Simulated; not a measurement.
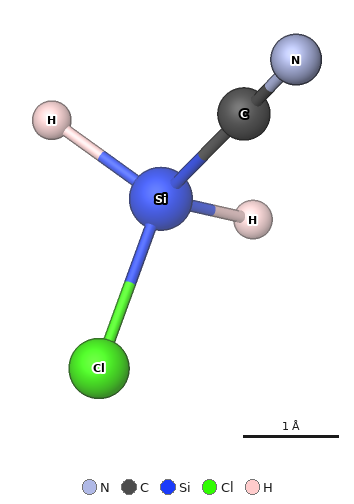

Figure 1. The structure as given in the input (ball-and-stick view, seen at a tilt).

Run report: CH₂ClNSi (charge +1), geometry relaxation

CH₂ClNSi, charge +1, multiplicity 2, computed with B3LYP/def2-SVP, UKS.

The geometry comes from this level: PBE0-D4/def2-TZVP.

**Log**
```
The last accepted step is kept in runs//last_step.txt (removed where the run ends without a failure and the disk answers)
Functional definition: B3LYP
  name "B3LYP"
  parameter a0 = 0.2
  parameter ax = 0.72
  parameter ac = 0.81
  exchange = (1 - a0 - ax)*slater_x + ax*b88_x + a0*exact_x
  correlation = (1 - ac)*vwn_rpa_c + ac*lyp_c
780 factors; integrals over basis functions are off by at most 2.4e-4 eV
mean field evaluation 1: about -22933.9669 eV, gradient 3.6e1 eV
mean field evaluation 2: about -22842.5204 eV, gradient 1.0e2 eV
mean field evaluation 4: about -22940.5650 eV, gradient 1.0e1 eV
mean field evaluation 8: about -22941.2929 eV, gradient 1.2e0 eV
mean field evaluation 16: about -22941.3276 eV, gradient 1.5e-3 eV
mean field evaluation 32: about -22941.3276 eV, gradient 9.9e-6 eV
mean field evaluation 64: about -22941.0065 eV, gradient 8.0e-1 eV
mean field -22941.32758301 eV, -843.0782384854 hartree, gradient 9.9e-6 eV, S^2 0.756756; 8 other end points of the search recorded, 0 dependent functions left out
the calculation of the forces begins
reference -22941.32778754 eV, -843.0782460015 hartree; 23, 22 occupied and 51, 52 virtual orbitals, 780 factors
relax step   1: F+E_penalty+E_count = -22941.32758301 eV  Δ(F+E_penalty+E_count) = +0.000e0 eV  max|allowed force component| = 2.662e0 eV/Å  Δτ_max = 0.0000 Å  (215 SCF iters, accepted)
these checks for a lower state are left out or cut short: starts, cluster_reference, orbital_swaps, neighbouring_geometries, increment
780 factors; integrals over basis functions are off by at most 2.5e-4 eV
mean field -22941.42281936 eV, -843.0817383566 hartree, gradient 1.7e-5 eV, S^2 0.757294; 0 other end points of the search recorded, 0 dependent functions left out
[... from here on the field's lines of each further geometry are left out, up to the last ...]
relax step   2: F+E_penalty+E_count = -22941.42281936 eV  Δ(F+E_penalty+E_count) = -9.524e-2 eV  max|allowed force component| = 3.938e-1 eV/Å  Δτ_max = 0.1084 Å  (46 SCF iters, accepted)
relax step   3: F+E_penalty+E_count = -22941.42921546 eV  Δ(F+E_penalty+E_count) = -6.396e-3 eV  max|allowed force component| = 2.386e-1 eV/Å  Δτ_max = 0.0211 Å  (51 SCF iters, accepted)
relax step   4: F+E_penalty+E_count = -22941.43135495 eV  Δ(F+E_penalty+E_count) = -2.139e-3 eV  max|allowed force component| = 7.923e-2 eV/Å  Δτ_max = 0.0110 Å  (48 SCF iters, accepted)
relax step   5: F+E_penalty+E_count = -22941.43150672 eV  Δ(F+E_penalty+E_count) = -1.518e-4 eV  max|allowed force component| = 1.248e-2 eV/Å  Δτ_max = 0.0051 Å  (41 SCF iters, accepted)
relax step   6: F+E_penalty+E_count = -22941.43152567 eV  Δ(F+E_penalty+E_count) = -1.895e-5 eV  max|allowed force component| = 1.221e-2 eV/Å  Δτ_max = 0.0013 Å  (40 SCF iters, accepted)
relax step   7: F+E_penalty+E_count = -22941.43156840 eV  Δ(F+E_penalty+E_count) = -4.273e-5 eV  max|allowed force component| = 4.249e-3 eV/Å  Δτ_max = 0.0042 Å  (41 SCF iters, accepted)
relax step   8: F+E_penalty+E_count = -22941.43215671 eV  Δ(F+E_penalty+E_count) = -5.883e-4 eV  max|allowed force component| = 3.800e-2 eV/Å  Δτ_max = 0.0219 Å  (50 SCF iters, accepted)
relax step   9: F+E_penalty+E_count = -22941.43265614 eV  Δ(F+E_penalty+E_count) = -4.994e-4 eV  max|allowed force component| = 7.890e-2 eV/Å  Δτ_max = 0.0097 Å  (47 SCF iters, accepted)
relax step  10: F+E_penalty+E_count = -22941.43342281 eV  Δ(F+E_penalty+E_count) = -7.667e-4 eV  max|allowed force component| = 9.004e-2 eV/Å  Δτ_max = 0.0087 Å  (52 SCF iters, accepted)
relax step  11: F+E_penalty+E_count = -22941.43876799 eV  Δ(F+E_penalty+E_count) = -5.345e-3 eV  max|allowed force component| = 8.674e-2 eV/Å  Δτ_max = 0.0502 Å  (50 SCF iters, accepted)
relax step  12: F+E_penalty+E_count = -22941.35251368 eV  Δ(F+E_penalty+E_count) = +8.625e-2 eV  max|allowed force component| = 1.407e0 eV/Å  Δτ_max = 0.1962 Å  (46 SCF iters, rejected (line search))
relax step  13: F+E_penalty+E_count = -22941.44184014 eV  Δ(F+E_penalty+E_count) = -3.072e-3 eV  max|allowed force component| = 1.111e-1 eV/Å  Δτ_max = 0.0504 Å  (48 SCF iters, accepted)
relax step  14: F+E_penalty+E_count = -22941.44310511 eV  Δ(F+E_penalty+E_count) = -1.265e-3 eV  max|allowed force component| = 7.704e-2 eV/Å  Δτ_max = 0.0353 Å  (47 SCF iters, accepted)
relax step  15: F+E_penalty+E_count = -22941.44350817 eV  Δ(F+E_penalty+E_count) = -4.031e-4 eV  max|allowed force component| = 4.300e-2 eV/Å  Δτ_max = 0.0165 Å  (45 SCF iters, accepted)
relax step  16: F+E_penalty+E_count = -22941.44365374 eV  Δ(F+E_penalty+E_count) = -1.456e-4 eV  max|allowed force component| = 1.269e-2 eV/Å  Δτ_max = 0.0100 Å  (41 SCF iters, accepted)
relax step  17: F+E_penalty+E_count = -22941.44366937 eV  Δ(F+E_penalty+E_count) = -1.563e-5 eV  max|allowed force component| = 2.572e-2 eV/Å  Δτ_max = 0.0017 Å  (37 SCF iters, accepted)
relax step  18: F+E_penalty+E_count = -22941.44370493 eV  Δ(F+E_penalty+E_count) = -3.556e-5 eV  max|allowed force component| = 1.493e-2 eV/Å  Δτ_max = 0.0024 Å  (36 SCF iters, accepted)
the calculation of the forces begins
reference -22941.44393918 eV, -843.0825144955 hartree; 23, 22 occupied and 51, 52 virtual orbitals, 780 factors
relax step  19: F+E_penalty+E_count = -22941.44373172 eV  Δ(F+E_penalty+E_count) = -2.679e-5 eV  max|allowed force component| = 8.537e-3 eV/Å  Δτ_max = 0.0032 Å  (39 SCF iters, accepted)
780 factors; integrals over basis functions are off by at most 2.6e-4 eV
mean field evaluation 224: about -22934.5958 eV, gradient 3.5e1 eV
mean field evaluation 256: about -22940.9971 eV, gradient 3.9e0 eV
```

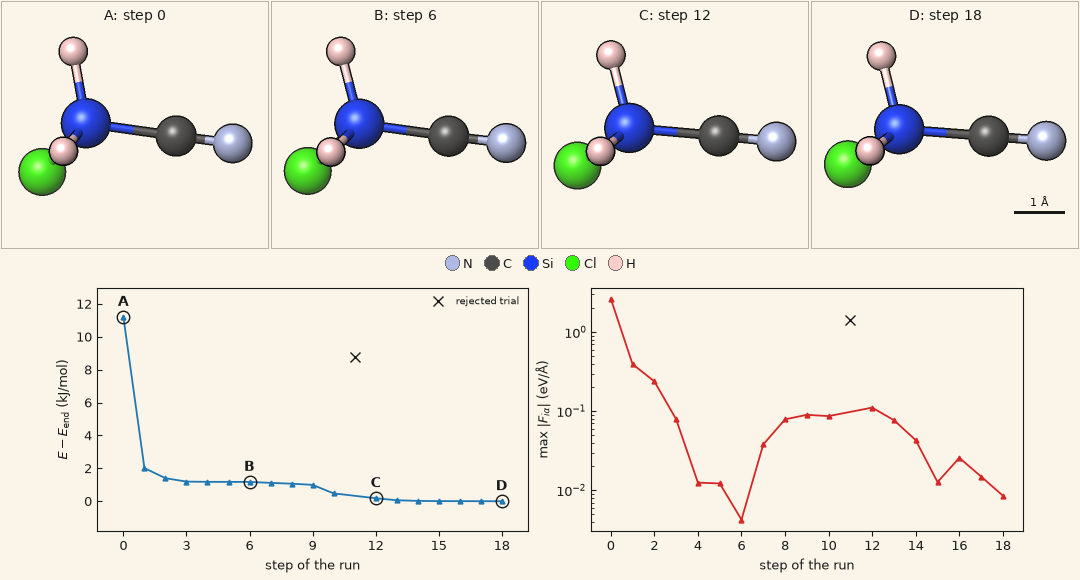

Figure 2. Frames of the relaxation (ball-and-stick view, seen at a tilt) above the curves, on which the letters mark them (the first geometry is step 0 here and step 1 in the log).

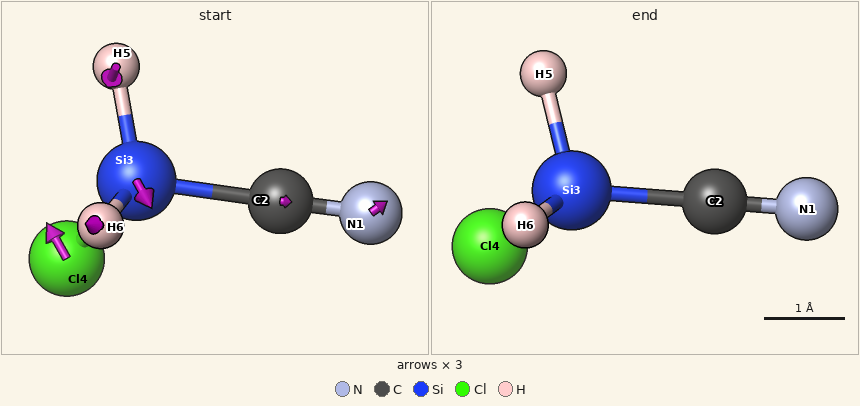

Figure 3. Before (left) and after (right) the relaxation, at one scale (ball-and-stick view, seen at a tilt). The pink arrows give the displacements, magnified 3 times. After 18 geometry steps the energy has fallen by 11.2 kJ/mol. Largest force component: 2.7 eV/Å at the start, 0.0085 eV/Å at the end. The line search rejected the trial step at point 11 (counted from 0) and went back. The atom that moves furthest after the best rigid fit is Cl4 (0.18 Å). By element the largest moves are Cl 0.18 Å, H 0.17 Å, Si 0.16 Å, N 0.09 Å, C 0.05 Å. Among the contacts that change: Si3–H5 1.475 → 1.556 Å, Si3–Cl4 2.034 → 2.076 Å, C2–Si3 1.845 → 1.821 Å, N1–C2 1.152 → 1.169 Å. Among the angles that change: Cl4–Si3–H5 110.1° → 92.2°, C2–Si3–H6 107.7° → 117.1°, C2–Si3–Cl4 108.3° → 113.1°. (Atoms are counted from 1 in the order of the input.)

```
mean field -22941.44373172 eV, -843.0825068718 hartree, gradient 2.5e-5 eV, S^2 0.757474; 6 other end points of the search recorded, 0 dependent functions left out
the calculation of the forces begins
reference -22941.44393918 eV, -843.0825144955 hartree; 23, 22 occupied and 51, 52 virtual orbitals, 780 factors
Total energy: -22941.44393918 eV, -843.0825144955 hartree
Atom 0 at     0.788103    -2.240312     0.857261 Å, force    -0.001804     0.007809    -0.006335 eV/Å
Atom 1 at     0.436786    -1.184732     0.497027 Å, force    -0.000159    -0.002419     0.008537 eV/Å
Atom 2 at    -0.086390     0.482379    -0.016179 Å, force     0.004102    -0.007396    -0.000200 eV/Å
Atom 3 at    -1.814336     0.474646    -1.167150 Å, force    -0.001812     0.001066    -0.001024 eV/Å
Atom 4 at     0.798754     0.862205    -1.237804 Å, force     0.000223     0.001101    -0.001254 eV/Å
Atom 5 at    -0.081017     1.541813     1.020445 Å, force    -0.000549    -0.000161     0.000276 eV/Å
Dipole moment:     0.103080     0.762537    -0.090808 e Å
```

**Trajectory as extended XYZ (Å, eV, eV/Å), 19 frames, from step=1 to step=19**
```
6
Properties=species:S:1:pos:R:3:forces:R:3 step=1 energy=-22941.32758
N     0.7184   -2.1817    0.8714    0.7804  -2.5902   1.0153
C     0.4115   -1.1475    0.4684   -0.6880   2.6617  -0.9881
Si   -0.0524    0.5213   -0.1672    0.2785  -1.0615   0.3963
Cl   -1.8908    0.3884   -1.0283   -0.6125   0.1873  -0.3439
H     0.9519    0.9125   -1.1739    0.3418   0.2894  -0.4947
H    -0.0967    1.4430    0.9832   -0.1001   0.5133   0.4151
6
Properties=species:S:1:pos:R:3:forces:R:3 step=2 energy=-22941.42282
N     0.7702   -2.2283    0.9080   -0.0690   0.3140  -0.1104
C     0.4407   -1.1790    0.4903   -0.0663  -0.1186  -0.0035
Si   -0.0525    0.4760   -0.1561    0.0420  -0.3938   0.1174
Cl   -1.9200    0.4855   -1.0664    0.0779  -0.0078   0.0397
H     0.9307    0.9233   -1.1994    0.0594   0.0769  -0.1283
H    -0.1272    1.4585    0.9771   -0.0441   0.1293   0.0850
6
Properties=species:S:1:pos:R:3:forces:R:3 step=3 energy=-22941.42922
N     0.7607   -2.2357    0.9053   -0.0566   0.2386  -0.0859
C     0.4371   -1.1855    0.4902   -0.0070  -0.0783   0.0154
Si   -0.0381    0.4707   -0.1478    0.0870  -0.2115   0.0947
Cl   -1.9034    0.4773   -1.0564   -0.0363   0.0006  -0.0179
H     0.9253    0.9352   -1.2145    0.0065   0.0253  -0.0033
H    -0.1397    1.4740    0.9768    0.0064   0.0253  -0.0030
6
Properties=species:S:1:pos:R:3:forces:R:3 step=4 energy=-22941.43136
N     0.7571   -2.2334    0.9030   -0.0078   0.0622  -0.0189
C     0.4331   -1.1861    0.4884    0.0090  -0.0792   0.0234
Si   -0.0347    0.4610   -0.1437    0.0182   0.0139   0.0060
Cl   -1.9021    0.4714   -1.0543   -0.0082   0.0069  -0.0058
H     0.9246    0.9432   -1.2112   -0.0150   0.0029   0.0170
H    -0.1361    1.4799    0.9715    0.0038  -0.0067  -0.0218
6
Properties=species:S:1:pos:R:3:forces:R:3 step=5 energy=-22941.43151
N     0.7585   -2.2351    0.9041    0.0084   0.0033   0.0035
C     0.4330   -1.1892    0.4891   -0.0125  -0.0018  -0.0060
Si   -0.0347    0.4581   -0.1429    0.0073   0.0047   0.0030
Cl   -1.9020    0.4736   -1.0548   -0.0018   0.0010  -0.0012
H     0.9222    0.9469   -1.2087   -0.0025  -0.0027   0.0040
H    -0.1351    1.4818    0.9670    0.0010  -0.0045  -0.0032
6
Properties=species:S:1:pos:R:3:forces:R:3 step=6 energy=-22941.43153
N     0.7595   -2.2345    0.9044    0.0083   0.0000   0.0042
C     0.4326   -1.1893    0.4889   -0.0122  -0.0025  -0.0057
Si   -0.0351    0.4578   -0.1431    0.0032   0.0041   0.0014
Cl   -1.9024    0.4746   -1.0553    0.0004   0.0001   0.0001
H     0.9221    0.9463   -1.2082    0.0004  -0.0009  -0.0005
H    -0.1348    1.4811    0.9668   -0.0001  -0.0008   0.0006
6
Properties=species:S:1:pos:R:3:forces:R:3 step=7 energy=-22941.43157
N     0.7631   -2.2327    0.9057    0.0033  -0.0042   0.0027
C     0.4303   -1.1903    0.4880   -0.0040   0.0024  -0.0028
Si   -0.0360    0.4575   -0.1434    0.0005   0.0016   0.0006
Cl   -1.9029    0.4774   -1.0563   -0.0006  -0.0001  -0.0005
H     0.9223    0.9445   -1.2081    0.0004   0.0002  -0.0003
H    -0.1349    1.4796    0.9676    0.0003   0.0002   0.0002
6
Properties=species:S:1:pos:R:3:forces:R:3 step=8 energy=-22941.43216
N     0.7681   -2.2352    0.8955   -0.0039   0.0103   0.0026
C     0.4294   -1.1898    0.4899    0.0069  -0.0106  -0.0125
Si   -0.0454    0.4622   -0.1241   -0.0223   0.0110   0.0380
Cl   -1.8950    0.4734   -1.0726    0.0139  -0.0021  -0.0077
H     0.9093    0.9323   -1.2079   -0.0022  -0.0017  -0.0137
H    -0.1245    1.4931    0.9728    0.0076  -0.0069  -0.0067
6
Properties=species:S:1:pos:R:3:forces:R:3 step=9 energy=-22941.43266
N     0.7701   -2.2344    0.8952   -0.0032   0.0009   0.0054
C     0.4289   -1.1899    0.4898    0.0092  -0.0044  -0.0204
Si   -0.0484    0.4635   -0.1184   -0.0364   0.0187   0.0789
Cl   -1.8902    0.4736   -1.0811    0.0074  -0.0030  -0.0102
H     0.9004    0.9290   -1.2101    0.0154   0.0033  -0.0299
H    -0.1189    1.4941    0.9782    0.0076  -0.0156  -0.0238
6
Properties=species:S:1:pos:R:3:forces:R:3 step=10 energy=-22941.43342
N     0.7713   -2.2349    0.8927   -0.0055   0.0072   0.0020
C     0.4292   -1.1899    0.4892    0.0129  -0.0099  -0.0183
Si   -0.0519    0.4653   -0.1106   -0.0439   0.0210   0.0900
Cl   -1.8861    0.4723   -1.0879    0.0119  -0.0031  -0.0128
H     0.8939    0.9248   -1.2108    0.0156   0.0022  -0.0366
H    -0.1146    1.4984    0.9809    0.0090  -0.0173  -0.0243
6
Properties=species:S:1:pos:R:3:forces:R:3 step=11 energy=-22941.43877
N     0.7762   -2.2378    0.8800   -0.0208   0.0571  -0.0339
C     0.4327   -1.1906    0.4840    0.0223  -0.0206   0.0235
Si   -0.0712    0.4760   -0.0655   -0.0464  -0.0432  -0.0354
Cl   -1.8644    0.4650   -1.1217    0.0867   0.0060   0.0103
H     0.8624    0.9024   -1.2162   -0.0438  -0.0270  -0.0109
H    -0.0938    1.5209    0.9931    0.0018   0.0277   0.0464
6
Properties=species:S:1:pos:R:3:forces:R:3 step=12 energy=-22941.35251 accepted=F
N     0.8000   -2.2455    0.8357   -0.0519   0.2770  -0.1989
C     0.4561   -1.1854    0.4793   -0.1981   0.2025   0.3665
Si   -0.1372    0.5095    0.0997    0.1018  -0.8565  -1.4068
Cl   -1.7530    0.4658   -1.2667    0.4938   0.1156   0.6167
H     0.7016    0.7995   -1.2617   -0.2049   0.0325   0.3450
H    -0.0256    1.5920    1.0672   -0.1406   0.2289   0.2774
6
Properties=species:S:1:pos:R:3:forces:R:3 step=13 energy=-22941.44184
N     0.7813   -2.2391    0.8775    0.0010   0.0196  -0.0134
C     0.4412   -1.1882    0.4918   -0.0134  -0.0167  -0.0117
Si   -0.0734    0.4760   -0.0453   -0.0228   0.0657   0.1111
Cl   -1.8352    0.4807   -1.1475    0.0029  -0.0223  -0.0154
H     0.8210    0.8834   -1.2378    0.0106  -0.0019  -0.0112
H    -0.0931    1.5233    1.0149    0.0217  -0.0444  -0.0594
6
Properties=species:S:1:pos:R:3:forces:R:3 step=14 energy=-22941.44310
N     0.7784   -2.2386    0.8642    0.0103  -0.0256  -0.0014
C     0.4370   -1.1841    0.4928    0.0111   0.0086   0.0122
Si   -0.0787    0.4841   -0.0209   -0.0275   0.0111   0.0770
Cl   -1.8109    0.4649   -1.1678   -0.0224   0.0190  -0.0064
H     0.7921    0.8734   -1.2421    0.0379   0.0107  -0.0361
H    -0.0760    1.5363    1.0274   -0.0093  -0.0238  -0.0453
6
Properties=species:S:1:pos:R:3:forces:R:3 step=15 energy=-22941.44351
N     0.7881   -2.2404    0.8625    0.0106  -0.0173  -0.0056
C     0.4407   -1.1863    0.4957   -0.0193   0.0139   0.0126
Si   -0.0852    0.4802   -0.0122   -0.0065  -0.0086  -0.0430
Cl   -1.8094    0.4807   -1.1719    0.0075  -0.0091   0.0083
H     0.7890    0.8631   -1.2424    0.0042   0.0009   0.0019
H    -0.0813    1.5387    1.0219    0.0035   0.0202   0.0258
6
Properties=species:S:1:pos:R:3:forces:R:3 step=16 energy=-22941.44365
N     0.7855   -2.2399    0.8630    0.0056  -0.0075  -0.0073
C     0.4388   -1.1859    0.4945   -0.0060   0.0034   0.0127
Si   -0.0835    0.4810   -0.0183   -0.0092   0.0088  -0.0103
Cl   -1.8151    0.4755   -1.1665    0.0082  -0.0017   0.0038
H     0.7977    0.8674   -1.2402   -0.0008  -0.0019   0.0022
H    -0.0816    1.5380    1.0211    0.0022  -0.0012  -0.0012
6
Properties=species:S:1:pos:R:3:forces:R:3 step=17 energy=-22941.44367
N     0.7867   -2.2394    0.8625    0.0092  -0.0186  -0.0009
C     0.4386   -1.1854    0.4954   -0.0161   0.0257  -0.0024
Si   -0.0847    0.4816   -0.0190   -0.0016  -0.0101  -0.0014
Cl   -1.8159    0.4764   -1.1672    0.0091  -0.0022   0.0058
H     0.7983    0.8658   -1.2398    0.0003  -0.0002  -0.0001
H    -0.0811    1.5370    1.0217   -0.0009   0.0054  -0.0011
6
Properties=species:S:1:pos:R:3:forces:R:3 step=18 energy=-22941.44371
N     0.7869   -2.2398    0.8602    0.0039  -0.0058  -0.0044
C     0.4378   -1.1851    0.4958   -0.0081   0.0149   0.0043
Si   -0.0852    0.4823   -0.0175    0.0010  -0.0131  -0.0003
Cl   -1.8148    0.4751   -1.1672    0.0027   0.0005   0.0020
H     0.7981    0.8642   -1.2392    0.0010   0.0010  -0.0005
H    -0.0810    1.5394    1.0216   -0.0005   0.0025  -0.0011
6
Properties=species:S:1:pos:R:3:forces:R:3 step=19 energy=-22941.44373
N     0.7881   -2.2403    0.8573   -0.0018   0.0078  -0.0063
C     0.4368   -1.1847    0.4970   -0.0002  -0.0024   0.0085
Si   -0.0864    0.4824   -0.0162    0.0041  -0.0074  -0.0002
Cl   -1.8143    0.4746   -1.1671   -0.0018   0.0011  -0.0010
H     0.7988    0.8622   -1.2378    0.0002   0.0011  -0.0013
H    -0.0810    1.5418    1.0204   -0.0005  -0.0002   0.0003
```

The run was set up as follows.

**The input**
```yaml
crystal:
  periodic: [false, false, false]
  atoms:
    - symbol: N
      position_ang: [0.718400, -2.181700, 0.871400]
    - symbol: C
      position_ang: [0.411500, -1.147500, 0.468400]
    - symbol: Si
      position_ang: [-0.052400, 0.521300, -0.167200]
    - symbol: Cl
      position_ang: [-1.890800, 0.388400, -1.028300]
    - symbol: H
      position_ang: [0.951900, 0.912500, -1.173900]
    - symbol: H
      position_ang: [-0.096700, 1.443000, 0.983200]
basis:
  gaussian:
    orbitals: def2-SVP
total_charge: 1
magnetization:
  spin_polarized: true
  initial_magnetization: 1
hamiltonian:
  xc: {name: B3LYP}
relax: {}
```

Command:
```bash
dft run run.yaml --threads 1 --pin off --max-ram 3480MiB --events-out events.jsonl --progress --plain --runs-dir runs
```

**Results in brief**

```tsv
quantity	value
outcome	converged
total energy	−843.082514 hartree
basis functions	74
largest force	0.010 eV/Å
⟨S²⟩	0.757
SCF solution under orbital rotations	stable
hardware	1 thread of Arm Neoverse V1, 112 GiB of memory available, shared host
wall time	2 min
peak memory	0.2 GiB
```
